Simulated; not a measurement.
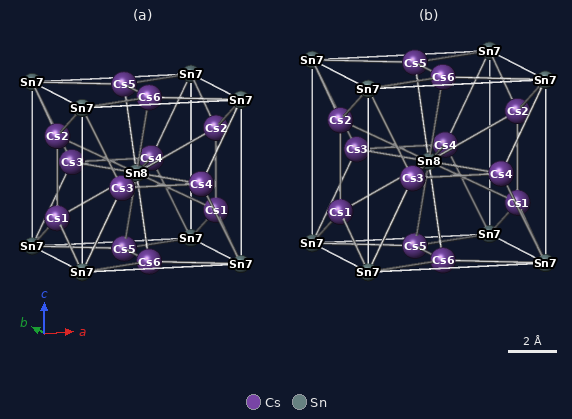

The structure of a crystal of Cs₃Sn (built on the A15_223 type) before (left) and after (right) a relaxation, at one scale.

A ball-and-stick model of the cell of the calculation, seen slightly off an axis.

Case: A15 type (Pm-3n, No. 223).

The calculation used an electronic-structure code, DFT PBE, scalar-relativistic, plane waves, PAW.

The input:
```yaml
crystal:
  lattice:
    - [6.9519048464, 0.0, 0.0]
    - [0.0, 6.9519048464, 0.0]
    - [0.0, 0.0, 6.9519048464]
  atoms:
    - { symbol: Cs, position: [0.0, 0.5, 0.25] }
    - { symbol: Cs, position: [0.0, 0.5, 0.75] }
    - { symbol: Cs, position: [0.25, 0.0, 0.5] }
    - { symbol: Cs, position: [0.75, 0.0, 0.5] }
    - { symbol: Cs, position: [0.5, 0.75, 0.0] }
    - { symbol: Cs, position: [0.5, 0.25, 0.0] }
    - { symbol: Sn, position: [0.0, 0.0, 0.0] }
    - { symbol: Sn, position: [0.5, 0.5, 0.5] }
basis:
  ecutwfc: 420
kpoints:
  mp_grid: { grid: [6, 6, 6] }
hamiltonian:
  xc: pbe
scf:
  occupations: { method: gaussian, width: 0.1 }
output:
  forces: true
  stress: true
  eigenvalues: true
relax:
  adjacent_minimum: "off"
  f_tol: 0.01
  max_steps: 80
  cell: { stress_tol: 0.05 }
```

Command:
```bash
dft run input.yaml --threads 1 --pin off --max-ram 2560MiB --backend cpu --events-out ev --progress --plain --runs-dir out
```

Question: What changed between the two?

Answer: The atoms keep their places relative to the cell (all moves are under 0.005 Å). The drawn cell changes as follows: a = b = c 6.952 → 7.762 Å (+11.7 %); the volume changes by +39.2 %. Some distances before and after: Cs1–Sn7 3.886 → 4.339 Å, Cs1–Cs2 3.476 → 3.881 Å. The space group stays Pm-3n (No. 223). Over 5 accepted moves (7 points after the start) the energy falls by 1.225 eV per cell of the calculation. All forces vanish by symmetry, so only the cell relaxes. The pressure goes from 3.99 to 0.01 GPa. At 2 points the geometry stayed and the basis and grid were re-selected for the new cell (energy shift of 11.2 meV per cell of the calculation at most each time).

The PBE cell relaxation behind this (8 atoms in its input) took 5.3 min of wall time on one thread of Arm Neoverse V1, with a peak memory of 0.79 GiB. The host was shared, and the program was a development build.
